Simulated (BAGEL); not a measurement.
# NEVPT2(4,10)/6-31G(d) (density fitting with qzvpp-jkfit, spherical functions) run of Li2H2 ((LiH)2 ring)

What is the vertical ionisation energy of Li2H2 ((LiH)2 ring) at NEVPT2(4,10)/6-31G* (density fitting with qzvpp-jkfit, spherical functions)? 

Program for the calculation: BAGEL 1.2.2.

4 further runs of the same task are left out: 2 that didn't finish, 2 set aside as unsound or not needed. Runs told in other sessions of the task aren't counted.

### 1 The system as given

Li2H2: 4 atoms, total charge 0, spin state singlet. The shape comes from GFN2-xTB, which is rough for such elements, and wasn't checked as a minimum.

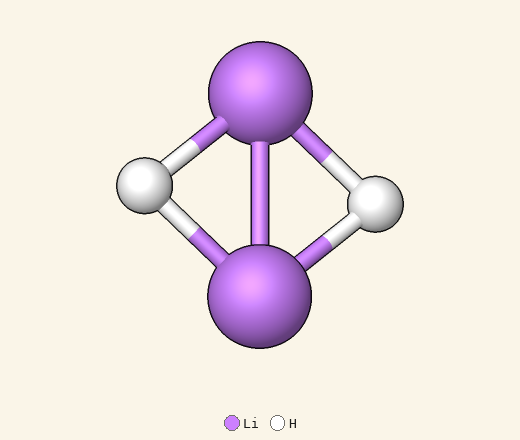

Viewed from a chosen angle; lithium purple, hydrogen white.

### 2 A single-point energy at NEVPT2(4,10)/6-31G(d) (density fitting with qzvpp-jkfit, spherical functions)

File job.json:

```json
{ "bagel" : [

{
  "title" : "molecule",
  "basis" : "6-31gs.json",
  "df_basis" : "qzvpp-jkfit",
  "angstrom" : true,
  "geometry" : [
    { "atom" : "Li", "xyz" : [       0.748450,       0.467780,      -0.657020 ] },
    { "atom" : "H", "xyz" : [      -0.711410,       1.057560,      -0.059410 ] },
    { "atom" : "Li", "xyz" : [      -0.748660,      -0.467860,       0.656490 ] },
    { "atom" : "H", "xyz" : [       0.711620,      -1.057470,       0.059940 ] }
  ]
},

{ "title" : "hf" },

{ "title" : "nevpt2", "nstate" : 1, "nact" : 10, "nclosed" : 2, "maxiter" : 200, "natocc" : true, "frozen" : false },

{ "title" : "print", "file" : "orbitals.molden", "orbitals" : true }

]}
```

The basis set 6-31G* is read from a file made from the Basis Set Exchange's data (not shown).

Command:

```
BAGEL_NUM_THREADS=1 BAGEL job.json > job.out
```

The program printed:

```text
* using 1 threads per process

  ===============================================================
  ===============================================================

  *** Geometry ***

  { "atom" : "Li", "xyz" : [      1.414366,      0.883976,     -1.241588 ] },
  { "atom" : "H", "xyz" : [     -1.344370,      1.998499,     -0.112269 ] },
  { "atom" : "Li", "xyz" : [     -1.414762,     -0.884127,      1.240586 ] },
  { "atom" : "H", "xyz" : [      1.344767,     -1.998329,      0.113270 ] },

  Number of auxiliary basis functions:      138

  Since a DF basis is specified, we compute 2- and 3-index integrals:
    o Being stored without compression. Storage requirement is 0.001 GB

  Number of basis functions:       32
  Number of electrons      :        8

    * METHOD: MOLECULE                             0.02

  *** RHF ***

  === Nuclear Repulsion ===
     6.1407031289

[... 8 lines left out ...]
    * SCF iteration converged.
[... 1 line left out ...]
    * Permanent dipole moment:
[... 21 lines left out ...]

    * Second-order optimization converged. *

     guess   0:   closed 11........           open ..........

  === FCI iteration ===

      0  0       -16.02979820     5.17e-03      0.00
      1  0       -16.07104302     1.06e-03      0.00
      2  0       -16.07220659     1.74e-04      0.00
[... 9 lines of this table left out ...]
     12  0 *     -16.07224546     7.54e-11      0.00

     * ci vector, state   0, <S^2> = -0.0000
       22........     0.9832080467
       2.2.......    -0.0593295673

  === DF-NEVPT2 calculation ===

    * 3-index integral transformation done
    * assembly done

      NEVPT2 correlation energy:   -0.0031151435      0.04

          (+0)     -0.0008880495
          (+0)'    -0.0004585996
          (+1)     -0.0001871660
          (+1)'    -0.0002313227
          (+2)     -0.0001629612
          (-1)     -0.0001096147
          (-1)'    -0.0005597123
          (-2)     -0.0005177177

      NEVPT2 total energy:        -16.0753606010

    * METHOD: NEVPT2                              37.44

    * METHOD: PRINT                                0.00

  ===============================================================
```

Wall time 38 s (1 thread of Arm Neoverse V2, shared host); peak memory 2.6 GiB.

### 3 The doublet cation

File input.json:

```json
{ "bagel": [

{
  "title": "molecule",
  "basis": "6-31gs.json",
  "df_basis": "qzvpp-jkfit",
  "angstrom": true,
  "geometry": [
    { "atom": "Li", "xyz": [    0.748450,    0.467780,   -0.657020 ] },
    { "atom": "H", "xyz": [   -0.711410,    1.057560,   -0.059410 ] },
    { "atom": "Li", "xyz": [   -0.748660,   -0.467860,    0.656490 ] },
    { "atom": "H", "xyz": [    0.711620,   -1.057470,    0.059940 ] }
  ]
},
{ "title": "hf", "charge": 2 },
{ "title": "casscf", "nstate": 1, "nact": 10, "nclosed": 2, "charge": 1, "nspin": 1, "maxiter": 200, "natocc": true },
{
  "title": "nevpt2",
  "nstate": 1,
  "nact": 10,
  "nclosed": 2,
  "charge": 1,
  "nspin": 1,
  "maxiter": 200,
  "natocc": true,
  "frozen": false
},
{ "title": "print", "file": "orbitals.molden", "orbitals": true }

]}
```

The basis set 6-31G* is read from a file made from the Basis Set Exchange's data (not shown).

Command:

```
BAGEL_NUM_THREADS=1 BAGEL input.json > input.out
```

The program printed:

```text
* using 1 threads per process

  ===============================================================
  ===============================================================

  *** Geometry ***

  { "atom" : "Li", "xyz" : [      1.414366,      0.883976,     -1.241588 ] },
  { "atom" : "H", "xyz" : [     -1.344370,      1.998499,     -0.112269 ] },
  { "atom" : "Li", "xyz" : [     -1.414762,     -0.884127,      1.240586 ] },
  { "atom" : "H", "xyz" : [      1.344767,     -1.998329,      0.113270 ] },

  Number of auxiliary basis functions:      138

  Since a DF basis is specified, we compute 2- and 3-index integrals:
    o Being stored without compression. Storage requirement is 0.001 GB

  Number of basis functions:       32
  Number of electrons      :        8

    * METHOD: MOLECULE                             0.02

  *** RHF ***

  === Nuclear Repulsion ===
     6.1407031289

[... 8 lines left out ...]
    * SCF iteration converged.
[... 1 line left out ...]
    * Permanent dipole moment:
[... 22 lines left out ...]
    * Second-order optimization converged. *
[... 5 lines left out ...]
      0  0       -15.73053802     9.95e-03      0.00
      1  0       -15.77368293     2.96e-03      0.00
      2  0       -15.77642904     7.18e-04      0.00
[... 11 lines of this table left out ...]
     14  0 *     -15.77660104     1.57e-11      0.00

     * ci vector, state   0, <S^2> = 0.7500
       2a........     0.9745360821
       aba.......    -0.1412731340
       .2.a......    -0.0759566908
       aab.......    -0.0713981632
       baa.......    -0.0698749708
       .a2.......     0.0693798258

    * METHOD: CASSCF                               0.43

  === DF-NEVPT2 calculation ===

    * 3-index integral transformation done
    * assembly done

      NEVPT2 correlation energy:   -0.0027009003      0.04

          (+0)     -0.0008872509
          (+0)'    -0.0003635660
          (+1)     -0.0001730168
          (+1)'    -0.0003245454
          (+2)     -0.0001664943
          (-1)     -0.0000680667
          (-1)'    -0.0004540673
          (-2)     -0.0002638928

      NEVPT2 total energy:        -15.7793019411

    * METHOD: NEVPT2                              34.56

    * METHOD: PRINT                                0.00

  ===============================================================
```

Wall time 35 s (1 thread of Arm Neoverse V2, shared host); peak memory 2.5 GiB.

### 4 What came out

At NEVPT2(4,10)/6-31G* (density fitting with qzvpp-jkfit, spherical functions):

| quantity | value |
| --- | --- |
| singlet Li2H2: total energy | -16.07536 Eh |
| doublet cation: total energy | -15.77930 Eh |
| vertical ionisation energy (to the doublet cation) | 8.056 eV |

**Reading.** Removing an electron at fixed nuclei costs 8.06 eV (186 kcal/mol).
